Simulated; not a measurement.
## Single-point calculation of CsW2

CsW2 (P4₂/mnm, 6 atoms in the cell), computed with DFT PBE, scalar-relativistic, plane waves, PAW, no spin polarisation.

The structure was made by swapping elements on the sites of another compound; it need not be a known phase. It belongs to a series of runs on one base structure; here: rutile type (P4_2/mnm, No. 136); cell x1.

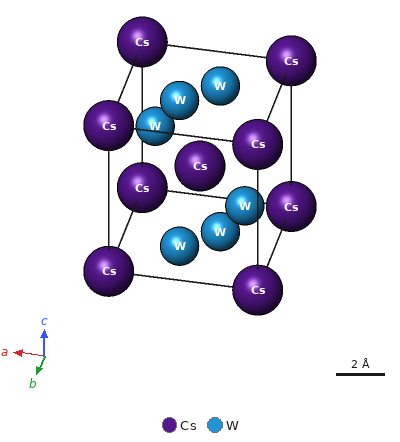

Fig. 1: The input geometry (spheres-only view of the cell of the calculation, seen at an oblique angle).

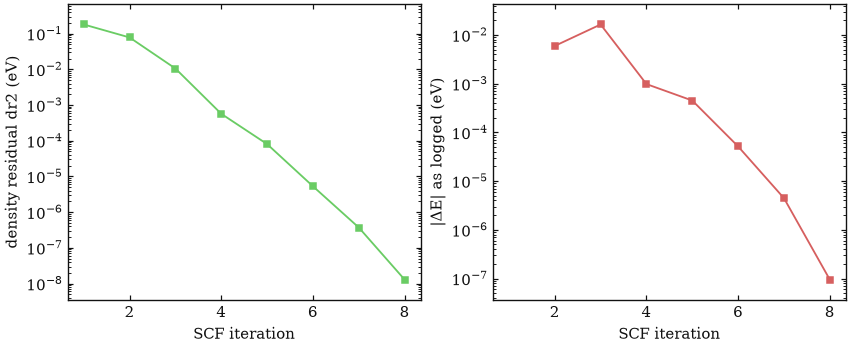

Fig. 2: Convergence of the self-consistent field: density residual dr2 and size of the energy change against the SCF iteration. The residual falls at every step.

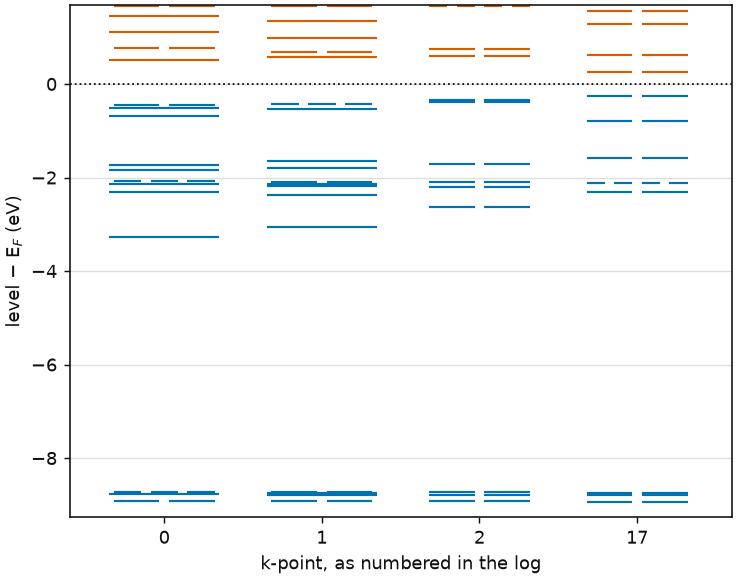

Fig. 3: Kohn–Sham levels near the Fermi level (dotted) at the few k-points that the log prints; levels within 0.02 eV of each other stand side by side. The system is metallic on the full mesh.

The input and output of the run follow.

## The input
```yaml
crystal:
  lattice:
    - [6.4883638396, 0.0, 0.0]
    - [0.0, 6.4883638396, 0.0]
    - [0.0, 0.0, 7.481618851]
  atoms:
    - { symbol: Cs, position: [0.0, 0.0, 0.0] }
    - { symbol: Cs, position: [0.5, 0.5, 0.5] }
    - { symbol: W, position: [0.3881348822, 0.3881348822, 0.0] }
    - { symbol: W, position: [0.1118651178, 0.8881348822, 0.5] }
    - { symbol: W, position: [0.6118651178, 0.6118651178, 0.0] }
    - { symbol: W, position: [0.8881348822, 0.1118651178, 0.5] }
basis:
  ecutwfc: 420
kpoints:
  mp_grid: { grid: [4, 4, 4] }
hamiltonian:
  xc: pbe
scf:
  occupations: { method: gaussian, width: 0.1 }
output:
  forces: true
  stress: true
  eigenvalues: true
```

Command:
```bash
dft run input.yaml --threads 1 --pin off --max-ram 2560MiB --backend cpu --events-out ev --progress --plain --runs-dir out
```

## What the program printed
```
Engine: dft, x86_64-unknown-linux-gnu
Pseudopotentials: kind: paw
Pseudopotential: Cs, paw, valence charge 9, recommended cutoff 420 eV (normal), Cs.paw
Pseudopotential: W, paw, valence charge 14, recommended cutoff 420 eV (normal), W.paw
Functional definition: PBE
  parameter kappa = 0.804
  parameter beta = 0.06672455060314922
  exchange = pbe_x(kappa = kappa, mu = beta*pi^2/3)
  correlation = pbe_c(beta = beta)
Crystal: 6 atoms, lattice volume = 314.968 Å³
Basis set: ecut = 420 eV, 6181 PW (Γ), exchange–correlation on 90×90×108 points (8 copies of the dense FFT grid, shifted against one another)
Bands: 45, of which v1, the nominal top of the filled ones, is band 37 counted from 1 (36 counted from 0)
Symmetry: 16 space group operations
Space group: P42/mnm (ITA 136), of the structure as read, at distance tolerance 6.8e-5 Å
k-points: 18 of 64
Non-local potential: Cs, projectors of the file, l = 0: 3, l = 1: 2, l = 2: 2, l = 3: 2
Non-local potential: W, projectors of the file, l = 0: 3, l = 1: 2, l = 2: 2, l = 3: 1
PAW form: soft (Blöchl's): semilocal exchange-correlation on the pseudo side does not see the compensation charge
PAW one-centre angular grid: Cs, 194 points (default); XC on 64 Gauss nodes
PAW one-centre angular grid: W, 590 points (default); XC on 64 Gauss nodes
Initial density: superposition of atomic densities (neutral atoms: chi_scale 0, normalization atom), corrected by the library's trained network
Initial wavefunctions: pseudopotential atomic-orbital guess
Functional: x = pbe(κ = 0.804, μ = 0.2195149727645171), c = pbe(β = 0.06672455060314922)
SCF iter   1: F=—  HF=-52861.224631 eV  |F-HF|=—  |Δ(HF+E_count)|=         —  Δρ=8.80e-3  dr2=1.80e-1  ethr=1.77e-3  ⟨swp⟩=6.5  Hψ=3039  notcnv=0
preconditioner: auto → LDOS  [metal: Δε(μ)=0.031 eV  Ē_g=5.032 eV  σ=0.100 eV  W_gap=0.17  n_scr=48 (ndim 8)  ℏωp=12.9 eV  f_vac=0.043  D(μ)=11.07/eV (n_scr^D=82)  β→1.0]
SCF iter   2: F=—  HF=-52861.230584 eV  |F-HF|=—  |Δ(HF+E_count)|=   5.95e-3  Δρ=3.62e-3  dr2=7.79e-2  ethr=2.44e-4  ⟨swp⟩=2.0  Hψ=1649  notcnv=0  defer=43
SCF iter   3: F=—  HF=-52861.214143 eV  |F-HF|=—  |Δ(HF+E_count)|=   1.64e-2  Δρ=1.25e-3  dr2=1.05e-2  ethr=1.05e-4  ⟨swp⟩=2.0  Hψ=1327  notcnv=0  defer=43
SCF iter   4: F=—  HF=-52861.213164 eV  |F-HF|=—  |Δ(HF+E_count)|=   9.80e-4  Δρ=3.91e-4  dr2=5.67e-4  ethr=1.42e-5  ⟨swp⟩=2.0  Hψ=1258  notcnv=0  defer=43
SCF iter   5: F=—  HF=-52861.213614 eV  |F-HF|=—  |Δ(HF+E_count)|=   4.50e-4  Δρ=1.37e-4  dr2=8.04e-5  ethr=7.66e-7  ⟨swp⟩=2.0  Hψ=1367  notcnv=0  defer=43
SCF iter   6: F=—  HF=-52861.213665 eV  |F-HF|=—  |Δ(HF+E_count)|=   5.14e-5  Δρ=3.08e-5  dr2=5.30e-6  ethr=1.09e-7  ⟨swp⟩=2.1  Hψ=1258  notcnv=0  defer=43
SCF iter   7: F=—  HF=-52861.213669 eV  |F-HF|=—  |Δ(HF+E_count)|=   4.46e-6  Δρ=7.01e-6  dr2=3.71e-7  ethr=7.16e-9  ⟨swp⟩=2.0  Hψ=1116  notcnv=0  defer=43
SCF iter   8: F=-52861.213670 eV  HF=-52861.213670 eV  |F-HF|=8.22e-10  |Δ(HF+E_count)|=   9.50e-8  Δρ=1.58e-6  dr2=1.29e-8  ethr=1.35e-10  ⟨swp⟩=10.9  Hψ=3615  notcnv=0
SCF 1 converged in 8 iterations: F = -52861.213670 eV  dr2 = 1.29e-8
  greatest PAW one-centre occupation: 0.999 electrons in one spin orbital (limit 2), on the W atom at site 4 (counted from 0), in its partial waves of l = 0
SCF converged after 8 iterations
Free energy (F): -52861.213670 eV
Harris-Foulkes:  -52861.213670 eV  (|F-HF|=8.22e-10)
Internal energy: -52861.158207 eV  (E = F + TS)
E sigma→0 (E₀):  -52861.185938 eV
Entropy (-TS):   -0.055462 eV (-9.244 meV/atom)
Fermi energy:    4.665424 eV
--- Per-component energies (eV) ---
  E_band       = -1372.464481
  E_kinetic    = 2072.931103
  E_local      = -7816.355971  (includes V_loc(G=0)·N_el)
  E_nonlocal   = 91.689332
  E_hartree    = 3004.583467
  E_xc         = -1395.911655
  E_vxc        = -1180.928072  (∫ρ·V_xc dr)
  E_paw        = -44390.727350  (= ΣΔE_a)
  E_vpaw       = -548.964590  (= ΣTr[D̂ρ^β])
  E_aug_tail   = -0.000249  (compensation charges beyond the density's cutoff)
  E_ewald      = -4427.366885
  E_smearing   = -0.055462  (= −TS)
  E_closure    = -0.000000  (closes the sum)
  Σ components = -52861.213670   (vs F -52861.213670, Δ=0.00e0)
--- Forces (eV/Å), atoms counted from 1 ---
  atom   1  Cs     0.00000000    -0.00000000     0.00000000
  atom   2  Cs     0.00000000     0.00000000     0.00000000
  atom   3  W     -0.03527093    -0.03527093     0.00000000
  atom   4  W      0.03527093    -0.03527093     0.00000000
  atom   5  W      0.03527093     0.03527093     0.00000000
  atom   6  W     -0.03527093     0.03527093     0.00000000
  max |Σ_I F_I| component: 6.94e-18 eV/Å
--- Stress (GPa, compression-positive) ---
        0.052042       0.000000       0.000000
        0.000000       0.052042       0.000000
        0.000000       0.000000       0.027863
  P = ⅓ Tr σ = 0.0440 GPa (0.440 kbar)
--- Band table (eV; the first three rows and the last of 18) ---
  k-point 0: bands = ["-68.8597", "-68.8597", "-68.2236", "-68.2236", "-34.9440", "-34.9439", "-33.1504", "-33.1504", "-33.1502", "-33.1498", "-32.5565", "-32.5564", "-32.5548", "-32.5548", "-31.0094", "-31.0094", "-17.2153", "-17.2117", "-4.2579", "-4.2579", "-4.1052", "-4.0627", "-4.0627", "-4.0558", "1.3929", "2.3663", "2.5324", "2.5820", "2.5820", "2.5920", "2.8326", "2.9296", "3.9907", "4.1527", "4.2081", "4.2081", "5.1836", "5.4399", "5.4399", "5.7758", "6.1292", "6.3330", "6.3330", "6.3769", "6.4107"]
  k-point 1: bands = ["-68.8597", "-68.8597", "-68.2236", "-68.2236", "-34.9440", "-34.9439", "-33.1504", "-33.1504", "-33.1501", "-33.1499", "-32.5565", "-32.5564", "-32.5548", "-32.5548", "-31.0094", "-31.0094", "-17.2145", "-17.2120", "-4.2571", "-4.2571", "-4.1179", "-4.0838", "-4.0622", "-4.0622", "1.6037", "2.2842", "2.4946", "2.5367", "2.5791", "2.5791", "2.8659", "3.0152", "4.1216", "4.2388", "4.2464", "4.2464", "5.2458", "5.3456", "5.3456", "5.6478", "6.0114", "6.3274", "6.3274", "6.4042", "6.4464"]
  k-point 2: bands = ["-68.8597", "-68.8597", "-68.2236", "-68.2236", "-34.9439", "-34.9439", "-33.1504", "-33.1504", "-33.1500", "-33.1500", "-32.5564", "-32.5564", "-32.5548", "-32.5548", "-31.0094", "-31.0094", "-17.2130", "-17.2130", "-4.2562", "-4.2562", "-4.1208", "-4.1208", "-4.0616", "-4.0616", "2.0294", "2.0294", "2.4698", "2.4698", "2.5763", "2.5763", "2.9529", "2.9529", "4.2846", "4.2846", "4.3311", "4.3311", "5.2675", "5.2675", "5.4193", "5.4193", "6.3235", "6.3235", "6.3341", "6.3341", "6.4511"]
  k-point 17: bands = ["-68.8597", "-68.8597", "-68.2236", "-68.2236", "-34.9439", "-34.9439", "-33.1505", "-33.1505", "-33.1500", "-33.1500", "-32.5563", "-32.5563", "-32.5548", "-32.5548", "-31.0094", "-31.0094", "-17.2126", "-17.2126", "-4.2737", "-4.2737", "-4.1170", "-4.1170", "-4.0748", "-4.0748", "2.3536", "2.3536", "2.5442", "2.5442", "2.5460", "2.5460", "3.0817", "3.0817", "3.8768", "3.8768", "4.3982", "4.3982", "4.9205", "4.9205", "5.2785", "5.2785", "5.9530", "5.9530", "6.2324", "6.2324", "6.4694"]
```

## Key numbers

- outcome: converged
- space group (tolerance 0.01 Å): P4₂/mnm (136)
- electrons treated: 74
- free energy: −52861.2137 eV
- Fermi energy: 4.665 eV
- gap on the k-point mesh: none (metallic)
- pressure: 0.04 GPa
- largest force (length of the vector): 0.050 eV/Å
- hardware: 1 thread of Intel Xeon @ 2.90GHz (Ice Lake), 192 GiB of memory available, shared host
- wall time: 15 s
- peak memory: 0.63 GiB

## Remarks

Spin–orbit coupling is left out, which matters for W.
